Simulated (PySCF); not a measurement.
**C₃H₈OSSi₂ (SMILES C=C(C=O)[SiH2]S[SiH3]): density, localisation and related maps**

```yaml
atoms:
  - { symbol: C, position_ang: [-2.1033, -0.9351, 1.0820] }
  - { symbol: C, position_ang: [-1.6511, 0.1051, 0.3836] }
  - { symbol: C, position_ang: [-2.5415, 1.1383, -0.1254] }
  - { symbol: O, position_ang: [-2.1305, 2.0807, -0.7588] }
  - { symbol: Si, position_ang: [0.1329, 0.4888, -0.0980] }
  - { symbol: S, position_ang: [1.2884, -1.1286, 0.7313] }
  - { symbol: Si, position_ang: [3.2865, -0.6211, 0.1487] }
  - { symbol: H, position_ang: [-1.4324, -1.6928, 1.4521] }
  - { symbol: H, position_ang: [-3.1541, -1.0580, 1.3036] }
  - { symbol: H, position_ang: [-3.6197, 1.0199, 0.0940] }
  - { symbol: H, position_ang: [0.5885, 1.7336, 0.5102] }
  - { symbol: H, position_ang: [0.3028, 0.4754, -1.5463] }
  - { symbol: H, position_ang: [3.6191, 0.6730, 0.7298] }
  - { symbol: H, position_ang: [4.0709, -1.7101, 0.7012] }
  - { symbol: H, position_ang: [3.3393, -0.5610, -1.3062] }
```

Geometry: GFN2-xTB.

All numbers below come from CAM-B3LYP/def2-SVPD, SCF density, gas phase (PySCF).

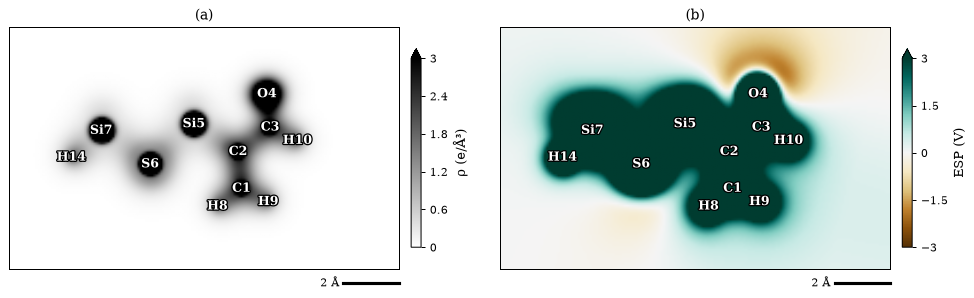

Figure 1. (a) total electron density; (b) electrostatic potential on the plane of atoms C3, C2 and Si5.

Q: Describe what can be read from this map.

A:
- The plane passes through C, O, Si, S and H nuclei.
- C–O (1.21 Å): ρ is about 3.4 e/Å³ halfway.
- C–C (1.33 Å): ρ at the midpoint is about 2.3 e/Å³.
- C–Si (1.89 Å): ρ is about 0.96 e/Å³ halfway.
- Si–S (2.14 Å): the density is about 0.8 e/Å³ at the midpoint.
- C–H (1.08 Å): the density is about 2.1 e/Å³ at the midpoint.
- In this plane, outside the dense part of the molecule, the potential is most negative (−1.9 V) near O4.

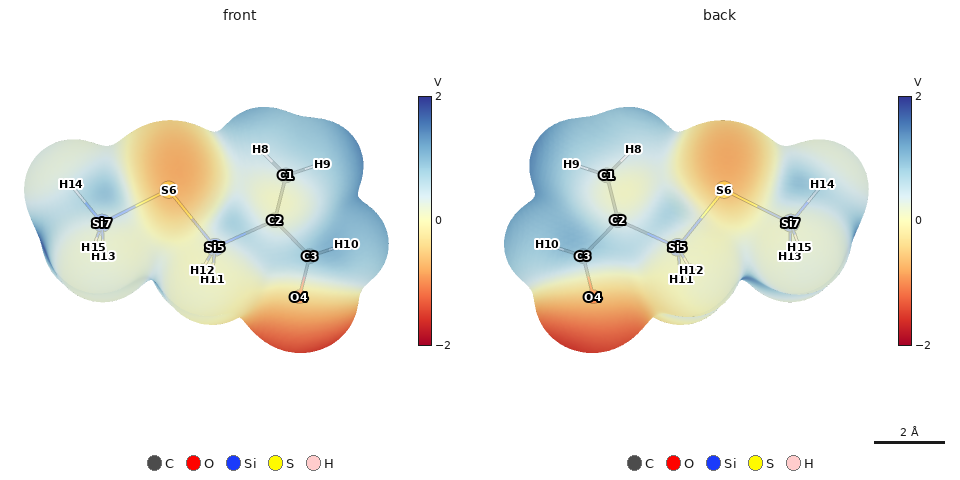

Figure 2. The electrostatic potential painted on the density surface at 0.002 e/bohr³, seen from the front and from behind; the colour scale runs from red (negative) to blue (positive).

Q: Where is the surface potential most negative and most positive?

A: The most negative region (about −1.5 V) lies over O4, the most positive (about +1.6 V) over Si5 and Si7. O4 is a likely acceptor of a hydrogen bond.

The TDDFT CAM-B3LYP/def2-SVPD run behind this (15 atoms in its input) needed 2.9 min on one thread of Intel Xeon at 2.5 GHz, with a peak memory of 1 GiB. The host was shared with other jobs, which can slow a run.
